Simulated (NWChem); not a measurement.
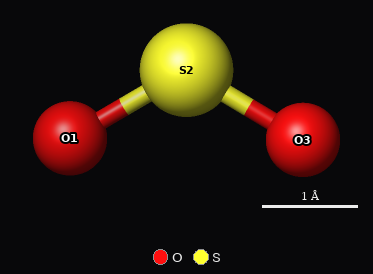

Figure 1. The structure as given in the input (ball-and-stick view, seen at a tilt; atoms are numbered from 1 in the order of the input).

**Single-point calculation of SO2 (charge +1)**

SO2, charge +1, multiplicity 2, computed with PBE/def2-TZVPP, UKS (NWChem 7.3.0).

The geometry is that of the parent species in another charge or spin state. The geometry comes from this level: PBE0-D4/def2-TZVP.

**The input**
```
START work
memory total 2200 mb
charge 1

GEOMETRY noautosym nocenter noautoz
O     -0.974420     0.645900    -0.459510
S      0.269520     0.357380     0.186790
O      0.704900    -1.003280     0.272720
END

BASIS spherical bse
* library def2-TZVPP
END

DFT
xc xpbe96 cpbe96
mult 2
grid fine
convergence energy 1e-08
iterations 100
mulliken
print low
END

TASK dft energy
```

Launched with:
```bash
nwchem work.nw > work.out
```

**The program's output**
```
Northwest Computational Chemistry Package (NWChem) 7.3.0
             --------------------------------------------------------

           Job information
           ---------------

    nwchem branch   = 7.3.0
    use scalapack   = T
    input           = work.nw
    prefix          = work.
    data base       = ./work.db
    status          = startup
    nproc           =        1

           Memory information
           ------------------

    heap     =     72089598 doubles =      550.0 Mbytes
    stack    =     72089595 doubles =      550.0 Mbytes
    global   =    144179200 doubles =     1100.0 Mbytes (distinct from heap & stack)
    total    =    288358393 doubles =     2200.0 Mbytes
    verify   = yes
    hardfail = no

           Directory information
           ---------------------

  0 permanent = .
  0 scratch   = .

                                NWChem Input Module
                                -------------------

 Scaling coordinates for geometry "geometry" by  1.889725989
 (inverse scale =  0.529177249)

                             Geometry "geometry" -> ""
                             -------------------------

 Output coordinates in angstroms (scale by  1.889725989 to convert to a.u.)

  No.       Tag          Charge          X              Y              Z
 ---- ---------------- ---------- -------------- -------------- --------------
    1 O                    8.0000    -0.97442000     0.64590000    -0.45951000
    2 S                   16.0000     0.26952000     0.35738000     0.18679000
    3 O                    8.0000     0.70490000    -1.00328000     0.27272000

      Atomic Mass
      -----------

      O                 15.994910
      S                 31.972070

 Effective nuclear repulsion energy (a.u.)     108.3938296853

            Nuclear Dipole moment (a.u.)
            ----------------------------
        X                 Y               Z
 ---------------- ---------------- ----------------
     4.0745515875     5.4028021904     2.8238553393

            XYZ format geometry
            -------------------
     3
 geometry
 O                    -0.97442000     0.64590000    -0.45951000
 S                     0.26952000     0.35738000     0.18679000
 O                     0.70490000    -1.00328000     0.27272000

 ==============================================================================
                                internuclear distances
 ------------------------------------------------------------------------------
       center one      |      center two      | atomic units |  angstroms
 ------------------------------------------------------------------------------
    2 S                |   1 O                |     2.70458  |     1.43120
    3 O                |   2 S                |     2.70458  |     1.43120
 ------------------------------------------------------------------------------
                         number of included internuclear distances:          2
 ==============================================================================

 ==============================================================================
                                 internuclear angles
 ------------------------------------------------------------------------------
        center 1       |       center 2       |       center 3       |  degrees
 ------------------------------------------------------------------------------
    1 O                |   2 S                |   3 O                |   118.89
 ------------------------------------------------------------------------------
                            number of included internuclear angles:          1
 ==============================================================================

 Summary of "ao basis" -> "" (spherical)
 ------------------------------------------------------------------------------
       Tag                 Description            Shells   Functions and Types
 ---------------- ------------------------------  ------  ---------------------
 *                         def2-TZVPP                 on all atoms

  pbe96 is a nonlocal functional; adding pw91lda local functional.

                                 NWChem DFT Module
                                 -----------------

                      Basis "ao basis" -> "ao basis" (spherical)
                      -----
  [basis functions not shown]

 Summary of "ao basis" -> "ao basis" (spherical)
 ------------------------------------------------------------------------------
       Tag                 Description            Shells   Functions and Types
 ---------------- ------------------------------  ------  ---------------------
 O                         def2-TZVPP               11       31   5s3p2d1f
 S                         def2-TZVPP               14       42   5s5p3d1f

  Caching 1-el integrals
   Time after variat. SCF:      0.8

     ---------------------------------------------
      Total Density - Mulliken Population Analysis
     ---------------------------------------------

    Atom       Charge   Shell Charges
 -----------   ------   -------------------------------------------------------
    1 O    8     8.35   0.80  1.18  0.67  0.98  0.25  1.95  1.96  0.54  0.00  0.03  0.00
    2 S   16    14.29   2.01  0.51  1.46  1.13  0.55  4.26  1.63  0.77  1.30  0.23  0.01  0.17  0.21  0.06
    3 O    8     8.35   0.80  1.18  0.67  0.98  0.25  1.95  1.96  0.54  0.00  0.03  0.00

     --------------------------------------------
      Spin Density - Mulliken Population Analysis
     --------------------------------------------

    Atom       Charge   Shell Charges
 -----------   ------   -------------------------------------------------------
    1 O    8     0.26   0.00 -0.00  0.00 -0.00 -0.00  0.14  0.11  0.01  0.00 -0.00  0.00
    2 S   16     0.49   0.00  0.00 -0.00  0.10  0.15  0.01 -0.01  0.06  0.11  0.01  0.00  0.03  0.02  0.00
    3 O    8     0.26   0.00 -0.00  0.00 -0.00 -0.00  0.14  0.11  0.01  0.00 -0.00  0.00
   Time prior to 1st pass:      0.8

           Memory utilization after 1st SCF pass:
           Heap Space remaining (MW):       37.62            37620030
          Stack Space remaining (MW):       72.09            72088612

   convergence    iter        energy       DeltaE   RMS-Dens  Diis-err    time
 ---------------- ----- ----------------- --------- --------- ---------  ------
 d= 0,ls=0.0,diis     1   -547.8060448934 -6.56D+02  7.08D-03  7.64D-01     4.5
                                                     1.03D-02  7.96D-01
 d= 0,ls=0.5,diis     2   -546.9960313487  8.10D-01  3.56D-03  2.44D+00     8.0
                                                     3.42D-03  2.09D+00
 d= 0,ls=0.5,diis     3   -547.7805810955 -7.85D-01  1.60D-03  3.13D-01    11.4
                                                     1.28D-03  2.47D-01
 d= 0,ls=0.5,diis     4   -547.8968386797 -1.16D-01  7.95D-04  5.27D-02    15.0
                                                     5.33D-04  3.89D-02
 d= 0,ls=0.5,diis     5   -547.9211747964 -2.43D-02  3.39D-04  5.59D-03    18.5
                                                     2.33D-04  3.55D-03
  Resetting Diis
 d= 0,ls=0.5,diis     6   -547.9246665704 -3.49D-03  1.79D-04  1.55D-03    22.2
                                                     1.42D-04  1.00D-03
 d= 0,ls=0.5,diis     7   -547.9256884192 -1.02D-03  1.70D-04  5.67D-04    26.0
                                                     1.42D-04  4.08D-04
 d= 0,ls=0.5,diis     8   -547.9260392821 -3.51D-04  7.24D-05  5.22D-04    29.7
                                                     7.88D-05  5.66D-04
 d= 0,ls=0.5,diis     9   -547.9262416903 -2.02D-04  5.02D-05  1.44D-04    33.2
                                                     6.53D-05  1.83D-04
 d= 0,ls=0.5,diis    10   -547.9263392145 -9.75D-05  2.36D-05  1.76D-05    36.8
                                                     4.15D-05  3.90D-05
 d= 0,ls=0.5,diis    11   -547.9263763306 -3.71D-05  1.18D-05  1.17D-06    40.4
                                                     2.98D-05  1.31D-05
 d= 0,ls=0.5,diis    12   -547.9263956439 -1.93D-05  9.88D-06  7.11D-07    43.9
                                                     2.31D-05  7.94D-06
 d= 0,ls=0.5,diis    13   -547.9264073455 -1.17D-05  5.61D-06  1.84D-06    47.6
                                                     1.82D-05  5.83D-06
 d= 0,ls=0.5,diis    14   -547.9264148112 -7.47D-06  5.16D-06  1.15D-06    51.2
                                                     1.46D-05  3.79D-06
 d= 0,ls=0.5,diis    15   -547.9264193648 -4.55D-06  3.48D-06  1.67D-06    55.1
                                                     1.14D-05  2.74D-06
 d= 0,ls=0.5,diis    16   -547.9264223554 -2.99D-06  2.01D-06  1.20D-06    58.9
                                                     9.03D-06  1.64D-06
 d= 0,ls=0.5,diis    17   -547.9264242307 -1.88D-06  1.52D-06  7.37D-07    62.9
                                                     7.07D-06  1.03D-06
 d= 0,ls=0.5,diis    18   -547.9264253543 -1.12D-06  8.33D-07  6.33D-07    66.9
                                                     5.56D-06  7.09D-07
 d= 0,ls=0.5,diis    19   -547.9264260852 -7.31D-07  5.08D-07  4.31D-07    70.8
                                                     4.41D-06  4.54D-07
 d= 0,ls=0.5,diis    20   -547.9264265532 -4.68D-07  3.87D-07  2.68D-07    74.6
                                                     3.49D-06  2.78D-07
 d= 0,ls=0.5,diis    21   -547.9264268432 -2.90D-07  1.76D-07  1.78D-07    78.4
                                                     2.76D-06  1.76D-07
 d= 0,ls=0.5,diis    22   -547.9264270258 -1.83D-07  1.19D-07  1.15D-07    82.1
                                                     2.18D-06  1.11D-07
 d= 0,ls=0.5,diis    23   -547.9264271399 -1.14D-07  8.39D-08  7.56D-08    85.9
                                                     1.72D-06  7.10D-08
 d= 0,ls=0.5,diis    24   -547.9264272121 -7.21D-08  7.33D-08  4.84D-08    89.7
                                                     1.36D-06  4.45D-08
 d= 0,ls=0.5,diis    25   -547.9264272577 -4.56D-08  4.24D-08  2.98D-08    93.3
                                                     1.08D-06  2.70D-08
 d= 0,ls=0.5,diis    26   -547.9264272858 -2.81D-08  3.01D-08  2.01D-08    97.0
                                                     8.58D-07  1.74D-08
 d= 0,ls=0.5,diis    27   -547.9264273035 -1.77D-08  3.02D-08  1.34D-08   100.8
                                                     6.82D-07  1.14D-08
 d= 0,ls=0.5,diis    28   -547.9264273148 -1.13D-08  3.17D-08  8.53D-09   104.7
                                                     5.45D-07  7.13D-09
 d= 0,ls=0.5,diis    29   -547.9264273220 -7.21D-09  3.19D-08  5.31D-09   108.3
                                                     4.37D-07  4.43D-09

         Total DFT energy =     -547.926427326617
      One electron energy =     -960.435044446323
           Coulomb energy =      346.325355553769
    Exchange-Corr. energy =      -42.210568119332
 Nuclear repulsion energy =      108.393829685268

 Numeric. integr. density =       31.000000246704

     Total iterative time =    111.1s

     ---------------------------------------------
      Total Density - Mulliken Population Analysis
     ---------------------------------------------

    Atom       Charge   Shell Charges
 -----------   ------   -------------------------------------------------------
    1 O    8     7.93   0.80  1.17  0.65  0.98  0.28  1.80  1.72  0.50  0.00  0.03  0.00
    2 S   16    15.13   2.01  0.47  1.48  1.22  0.72  4.17  1.66  0.90  1.63  0.22  0.01  0.24  0.35  0.06
    3 O    8     7.93   0.80  1.17  0.65  0.98  0.28  1.80  1.72  0.50  0.00  0.03  0.00

     --------------------------------------------
      Spin Density - Mulliken Population Analysis
     --------------------------------------------

    Atom       Charge   Shell Charges
 -----------   ------   -------------------------------------------------------
    1 O    8     0.52  -0.00 -0.00  0.01  0.00 -0.00  0.25  0.22  0.05  0.00  0.00 -0.00
    2 S   16    -0.03  -0.00 -0.00  0.00 -0.01 -0.00 -0.00  0.00 -0.01 -0.04 -0.00  0.00  0.01  0.01  0.01
    3 O    8     0.52  -0.00 -0.00  0.01  0.00 -0.00  0.25  0.22  0.05  0.00  0.00 -0.00

     -------------------------------------------
      Total Density - Lowdin Population Analysis
     -------------------------------------------

    Atom       Charge   Shell Charges
 -----------   ------   -------------------------------------------------------
    1 O    8     7.90   0.88  1.09  0.60  0.67  0.39  1.68  1.74  0.77  0.00  0.08  0.00
    2 S   16    15.20   1.99  0.85  1.11  0.76  0.55  3.89  1.88  0.96  1.46  0.56  0.01  0.26  0.75  0.18
    3 O    8     7.90   0.88  1.09  0.60  0.67  0.39  1.68  1.74  0.77  0.00  0.08  0.00

     ------------------------------------------
      Spin Density - Lowdin Population Analysis
     ------------------------------------------

    Atom       Charge   Shell Charges
 -----------   ------   -------------------------------------------------------
    1 O    8     0.48   0.00  0.00  0.00  0.00 -0.00  0.23  0.20  0.05  0.00 -0.00 -0.00
    2 S   16     0.04  -0.00 -0.00 -0.00 -0.00 -0.00 -0.00  0.00 -0.01 -0.02  0.00  0.00  0.01  0.03  0.04
    3 O    8     0.48   0.00  0.00  0.00  0.00 -0.00  0.23  0.20  0.05  0.00 -0.00 -0.00

     --------------------------
     Expectation value of S2:
     --------------------------
      <S2> =      0.7561 (Exact =     0.7500)

 Task  times  cpu:      111.9s     wall:      111.9s
 Total times  cpu:      111.9s     wall:      111.9s
```

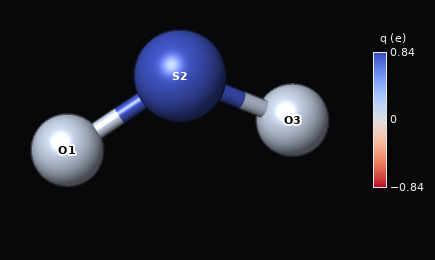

Figure 2. Löwdin charges, as the colour of each atom (ball-and-stick view, seen at a tilt; atoms are numbered from 1 in the order of the input). By element: O +0.10 and S +0.80 e.

**Key numbers**

- outcome: converged
- total energy: −547.926427 hartree
- ⟨S²⟩: 0.756
- SCF solution under orbital rotations: unstable
- hardware: 1 thread of AMD EPYC 7571, 12 GiB of memory available, shared host
- wall time: 1.9 min
- peak memory: 0.13 GiB

**Notes**

Further notes kept with the run: mean-field state is internally unstable, a lower solution exists.
